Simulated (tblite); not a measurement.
# C$_{3}$H$_{4}$F$_{2}$N$_{2}$Sn: saddle-point search

The run: saddle-point search of C$_{3}$H$_{4}$F$_{2}$N$_{2}$Sn. Method and program: GFN2-xTB saddle search (eigenvector following) and harmonic vibrations, gas phase (tblite 0.8.0).

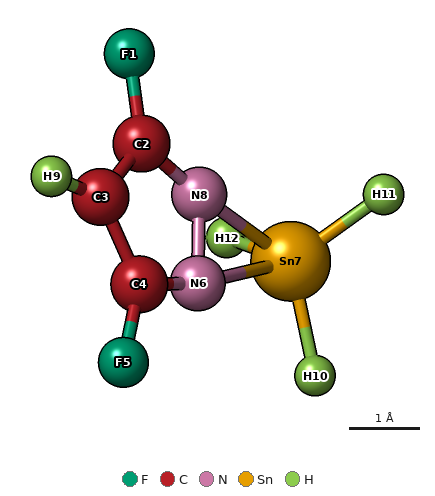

The starting structure (ball-and-stick view, seen at a tilt; atoms are numbered from 1 in the order of the input). Sticks mark near contacts. Bond lengths as drawn: C–C 1.38 to 1.39 Å, C–F 1.33 Å, C–H 1.07 Å, C–N 1.32 to 1.33 Å, H–Sn 1.67 to 1.68 Å, N–N 1.36 Å and N–Sn 2.15 to 2.34 Å.

## Input
```
{"job": {"xc": "GFN2-xTB", "basis": "xTB", "kind": "saddle"}, "charge": 0, "multiplicity": 1}
F     -1.808190     1.811894    -0.847080
C     -1.299301     0.681146    -0.376075
C     -1.964764    -0.485986    -0.050416
C     -0.928918    -1.306992     0.378513
F     -1.012017    -2.559280     0.806848
N      0.233894    -0.694008     0.321329
Sn     2.146180     0.614041     0.005814
N      0.002131     0.561084    -0.154781
H     -3.007707    -0.703278    -0.114914
H      2.995540    -0.723927     0.570711
H      2.204473     1.898868     1.078074
H      2.438680     0.906438    -1.618022
```

The first line tells a small driver script what to run in tblite; the rest is the geometry in Å.

Run on 1 CPU thread, shared host.

Launch command:
```bash
OMP_NUM_THREADS=1 python <driver script> task.json out
```

## Log
```
step      E/eV     max force
  0    -702.84003   0.0624
  1    -702.83478   0.0332
  2    -702.83496   0.0082
  3    -702.83545   0.0077
  4    -702.83743   0.0279
  5    -702.83662   0.0090
  6    -702.83833   0.0133
  7    -702.84054   0.0175
  8    -702.84320   0.0197
  9    -702.84623   0.0217
 10    -702.84957   0.0239
 11    -702.85309   0.0231
 12    -702.85809   0.0275
 13    -702.86295   0.0314
 14    -702.86727   0.0270
 15    -702.87151   0.0398
 16    -702.87321   0.0372
 17    -702.87328   0.0046
 18    -702.87328   0.0010
lowest wavenumbers (cm-1): -151.7 70.0 120.3 194.4 218.6 338.6
```

## Trajectory as extended XYZ (Å, eV, eV/Å), 12 frames, from step=0 to step=18
```
12
Properties=species:S:1:pos:R:3:forces:R:3 step=0 energy=-702.84003
F    -1.8082    1.8119   -0.8471    0.0620   0.0050   0.0050
C    -1.2993    0.6811   -0.3761    0.0190  -0.0180   0.0110
C    -1.9648   -0.4860   -0.0504   -0.0050  -0.0060  -0.0130
C    -0.9289   -1.3070    0.3785   -0.0150  -0.0110   0.0120
F    -1.0120   -2.5593    0.8068   -0.0280  -0.0150   0.0060
N     0.2339   -0.6940    0.3213   -0.0130  -0.0430   0.0060
Sn    2.1462    0.6140    0.0058   -0.0160   0.0270  -0.0100
N     0.0021    0.5611   -0.1548    0.0100  -0.0390   0.0100
H    -3.0077   -0.7033   -0.1149   -0.0150   0.0090   0.0030
H     2.9955   -0.7239    0.5707   -0.0290   0.0190  -0.0110
H     2.2045    1.8989    1.0781    0.0140   0.0340  -0.0120
H     2.4387    0.9064   -1.6180    0.0160   0.0380  -0.0060
12
Properties=species:S:1:pos:R:3:forces:R:3 step=1 energy=-702.83478
F    -1.8373    1.8119   -0.8622    0.0020  -0.0040   0.0020
C    -1.3160    0.6867   -0.3925    0.0160  -0.0110   0.0040
C    -1.9671   -0.4826   -0.0382    0.0110   0.0050  -0.0010
C    -0.9166   -1.2918    0.3747    0.0130   0.0110   0.0000
F    -0.9831   -2.5388    0.8220    0.0030   0.0120  -0.0040
N     0.2426   -0.6697    0.2780   -0.0330   0.0010  -0.0030
Sn    2.1466    0.5821    0.0180    0.0110  -0.0010   0.0010
N    -0.0111    0.5785   -0.2064   -0.0290  -0.0160   0.0010
H    -3.0110   -0.7057   -0.0723    0.0160   0.0040  -0.0010
H     3.0254   -0.7448    0.5743   -0.0040   0.0040  -0.0030
H     2.1704    1.8612    1.1017   -0.0010  -0.0050  -0.0040
H     2.4573    0.9131   -1.5970   -0.0040   0.0020   0.0070
12
Properties=species:S:1:pos:R:3:forces:R:3 step=3 energy=-702.83545
F    -1.8336    1.8013   -0.8901    0.0020  -0.0050  -0.0020
C    -1.3144    0.6826   -0.4029    0.0050  -0.0020  -0.0010
C    -1.9659   -0.4843   -0.0430    0.0040   0.0000   0.0000
C    -0.9181   -1.2858    0.3907    0.0000   0.0040   0.0000
F    -0.9856   -2.5287    0.8488    0.0000   0.0040   0.0030
N     0.2397   -0.6611    0.3014   -0.0070   0.0010   0.0030
Sn    2.1472    0.5808    0.0151    0.0000   0.0020  -0.0010
N    -0.0118    0.5805   -0.2001   -0.0050  -0.0020   0.0010
H    -3.0087   -0.7099   -0.0845    0.0030   0.0000  -0.0010
H     3.0276   -0.7598    0.5330   -0.0010   0.0000  -0.0060
H     2.1717    1.8349    1.1251    0.0000  -0.0060   0.0010
H     2.4519    0.9495   -1.5934    0.0000   0.0040   0.0030
12
Properties=species:S:1:pos:R:3:forces:R:3 step=4 energy=-702.83743
F    -1.8304    1.7866   -0.9290    0.0110  -0.0180   0.0000
C    -1.3131    0.6776   -0.4174    0.0100  -0.0020   0.0000
C    -1.9645   -0.4869   -0.0498    0.0130  -0.0100   0.0040
C    -0.9196   -1.2768    0.4124   -0.0080   0.0080   0.0000
F    -0.9877   -2.5142    0.8853   -0.0040   0.0080   0.0040
N     0.2361   -0.6470    0.3343   -0.0210   0.0180  -0.0040
Sn    2.1471    0.5782    0.0110    0.0060   0.0020   0.0000
N    -0.0136    0.5857   -0.1906   -0.0020  -0.0020   0.0030
H    -3.0059   -0.7169   -0.1011    0.0030  -0.0020  -0.0020
H     3.0321   -0.7804    0.4755   -0.0080   0.0050  -0.0140
H     2.1732    1.7970    1.1582    0.0010  -0.0130   0.0000
H     2.4463    0.9970   -1.5887   -0.0010   0.0070   0.0090
12
Properties=species:S:1:pos:R:3:forces:R:3 step=6 energy=-702.83833
F    -1.8302    1.7814   -0.9409    0.0030  -0.0080  -0.0060
C    -1.3129    0.6762   -0.4218    0.0030  -0.0020  -0.0020
C    -1.9637   -0.4879   -0.0515    0.0040  -0.0030   0.0000
C    -0.9194   -1.2732    0.4187   -0.0020   0.0040   0.0030
F    -0.9870   -2.5087    0.8963   -0.0010   0.0050   0.0070
N     0.2352   -0.6409    0.3430   -0.0070   0.0070   0.0040
Sn    2.1470    0.5768    0.0101    0.0010   0.0000  -0.0010
N    -0.0145    0.5885   -0.1888   -0.0020   0.0000   0.0020
H    -3.0044   -0.7200   -0.1053    0.0020  -0.0020  -0.0030
H     3.0311   -0.7868    0.4578   -0.0020  -0.0020  -0.0130
H     2.1739    1.7838    1.1679    0.0010  -0.0100   0.0050
H     2.4449    1.0109   -1.5854   -0.0010   0.0090   0.0040
12
Properties=species:S:1:pos:R:3:forces:R:3 step=8 energy=-702.84320
F    -1.8279    1.7606   -0.9911    0.0060  -0.0140  -0.0070
C    -1.3118    0.6700   -0.4405    0.0070  -0.0020  -0.0030
C    -1.9607   -0.4919   -0.0599    0.0090  -0.0050   0.0010
C    -0.9197   -1.2593    0.4461   -0.0030   0.0080   0.0040
F    -0.9862   -2.4870    0.9434   -0.0010   0.0090   0.0090
N     0.2307   -0.6178    0.3831   -0.0140   0.0110   0.0040
Sn    2.1465    0.5719    0.0057    0.0030   0.0010  -0.0010
N    -0.0179    0.5989   -0.1783   -0.0050   0.0000   0.0030
H    -2.9989   -0.7320   -0.1259    0.0030  -0.0030  -0.0040
H     3.0304   -0.8139    0.3825   -0.0050  -0.0010  -0.0190
H     2.1775    1.7304    1.2092    0.0020  -0.0160   0.0060
H     2.4379    1.0703   -1.5745   -0.0020   0.0120   0.0070
12
Properties=species:S:1:pos:R:3:forces:R:3 step=9 energy=-702.84623
F    -1.8276    1.7496   -1.0162    0.0060  -0.0140  -0.0080
C    -1.3115    0.6670   -0.4499    0.0050  -0.0020  -0.0030
C    -1.9588   -0.4939   -0.0636    0.0080  -0.0050   0.0010
C    -0.9191   -1.2516    0.4594   -0.0030   0.0070   0.0050
F    -0.9845   -2.4752    0.9669   -0.0010   0.0100   0.0100
N     0.2286   -0.6050    0.4015   -0.0120   0.0120   0.0050
Sn    2.1460    0.5687    0.0040    0.0030   0.0010  -0.0010
N    -0.0201    0.6050   -0.1745   -0.0040   0.0000   0.0030
H    -2.9956   -0.7386   -0.1350    0.0030  -0.0030  -0.0050
H     3.0285   -0.8274    0.3449   -0.0050  -0.0020  -0.0210
H     2.1791    1.7021    1.2296    0.0020  -0.0170   0.0060
H     2.4349    1.0992   -1.5672   -0.0020   0.0130   0.0080
12
Properties=species:S:1:pos:R:3:forces:R:3 step=11 energy=-702.85309
F    -1.8291    1.7267   -1.0658    0.0030  -0.0110  -0.0120
C    -1.3118    0.6617   -0.4685    0.0040  -0.0010  -0.0040
C    -1.9543   -0.4984   -0.0712    0.0050  -0.0030   0.0000
C    -0.9168   -1.2347    0.4848   -0.0010   0.0070   0.0060
F    -0.9780   -2.4498    1.0127    0.0010   0.0090   0.0120
N     0.2245   -0.5757    0.4370   -0.0080   0.0100   0.0080
Sn    2.1449    0.5608    0.0019    0.0010  -0.0010  -0.0010
N    -0.0257    0.6205   -0.1670   -0.0040   0.0040   0.0020
H    -2.9878   -0.7538   -0.1534    0.0040  -0.0050  -0.0050
H     3.0220   -0.8546    0.2700   -0.0050  -0.0050  -0.0220
H     2.1840    1.6438    1.2688    0.0020  -0.0180   0.0090
H     2.4281    1.1537   -1.5493   -0.0020   0.0150   0.0070
12
Properties=species:S:1:pos:R:3:forces:R:3 step=13 energy=-702.86295
F    -1.8336    1.6936   -1.1338    0.0110  -0.0240  -0.0030
C    -1.3131    0.6551   -0.4935    0.0120   0.0000  -0.0010
C    -1.9469   -0.5053   -0.0819    0.0160  -0.0090   0.0050
C    -0.9119   -1.2095    0.5188   -0.0050   0.0120   0.0010
F    -0.9650   -2.4123    1.0754    0.0000   0.0160   0.0080
N     0.2185   -0.5307    0.4849   -0.0280   0.0140  -0.0020
Sn    2.1427    0.5483    0.0004    0.0070   0.0000   0.0000
N    -0.0353    0.6459   -0.1565   -0.0130   0.0010   0.0010
H    -2.9745   -0.7784   -0.1802    0.0090  -0.0040  -0.0040
H     3.0061   -0.8933    0.1661   -0.0130   0.0040  -0.0220
H     2.1950    1.5611    1.3209    0.0050  -0.0200   0.0030
H     2.4180    1.2255   -1.5206   -0.0020   0.0100   0.0140
12
Properties=species:S:1:pos:R:3:forces:R:3 step=14 energy=-702.86727
F    -1.8388    1.6760   -1.1675    0.0100  -0.0230   0.0000
C    -1.3149    0.6523   -0.5062    0.0080   0.0010  -0.0010
C    -1.9427   -0.5089   -0.0864    0.0130  -0.0070   0.0040
C    -0.9081   -1.1954    0.5344   -0.0050   0.0090   0.0010
F    -0.9550   -2.3912    1.1062    0.0010   0.0170   0.0050
N     0.2158   -0.5054    0.5044   -0.0240   0.0120  -0.0030
Sn    2.1416    0.5403    0.0015    0.0090   0.0000   0.0000
N    -0.0415    0.6611   -0.1546   -0.0110  -0.0010   0.0020
H    -2.9668   -0.7923   -0.1914    0.0070  -0.0040  -0.0030
H     2.9949   -0.9129    0.1150   -0.0130   0.0050  -0.0190
H     2.2018    1.5176    1.3465    0.0060  -0.0160   0.0010
H     2.4138    1.2590   -1.5019   -0.0020   0.0070   0.0140
12
Properties=species:S:1:pos:R:3:forces:R:3 step=16 energy=-702.87321
F    -1.8586    1.6254   -1.2561    0.0130  -0.0160   0.0120
C    -1.3230    0.6471   -0.5377    0.0200   0.0040   0.0060
C    -1.9287   -0.5217   -0.1028    0.0160  -0.0080   0.0100
C    -0.8954   -1.1538    0.5731   -0.0030   0.0120  -0.0070
F    -0.9195   -2.3311    1.1833   -0.0010   0.0070  -0.0040
N     0.2053   -0.4254    0.5607   -0.0350  -0.0040  -0.0120
Sn    2.1381    0.5153    0.0097    0.0090  -0.0020   0.0020
N    -0.0650    0.7137   -0.1418   -0.0290  -0.0040  -0.0110
H    -2.9395   -0.8413   -0.2326    0.0150   0.0030   0.0020
H     2.9460   -0.9685   -0.0208   -0.0090   0.0120   0.0000
H     2.2454    1.4041    1.4088    0.0040  -0.0020  -0.0050
H     2.3949    1.3360   -1.4439    0.0000  -0.0020   0.0050
12
Properties=species:S:1:pos:R:3:forces:R:3 step=18 energy=-702.87328
F    -1.8594    1.6249   -1.2557    0.0000   0.0000   0.0000
C    -1.3235    0.6470   -0.5380    0.0000   0.0000   0.0000
C    -1.9288   -0.5216   -0.1020    0.0000   0.0000   0.0000
C    -0.8953   -1.1537    0.5722    0.0000   0.0000   0.0000
F    -0.9189   -2.3306    1.1829    0.0000   0.0000   0.0000
N     0.2053   -0.4256    0.5577    0.0000   0.0000   0.0000
Sn    2.1383    0.5152    0.0106    0.0000   0.0000   0.0000
N    -0.0656    0.7133   -0.1445   -0.0010   0.0000   0.0000
H    -2.9394   -0.8412   -0.2307    0.0000   0.0000   0.0000
H     2.9441   -0.9678   -0.0195    0.0000   0.0000   0.0000
H     2.2474    1.4043    1.4087    0.0000   0.0000   0.0000
H     2.3957    1.3358   -1.4419    0.0000   0.0000   0.0000
```

## Key numbers

| quantity | value |
| --- | --- |
| outcome | converged |
| total energy | −702.8733 eV |
| point group | Cs |
| wall time | 2.8 s |
| peak memory | 0.19 GiB |

Hardware used: one thread of Arm Neoverse V1. The machine was shared with other jobs.
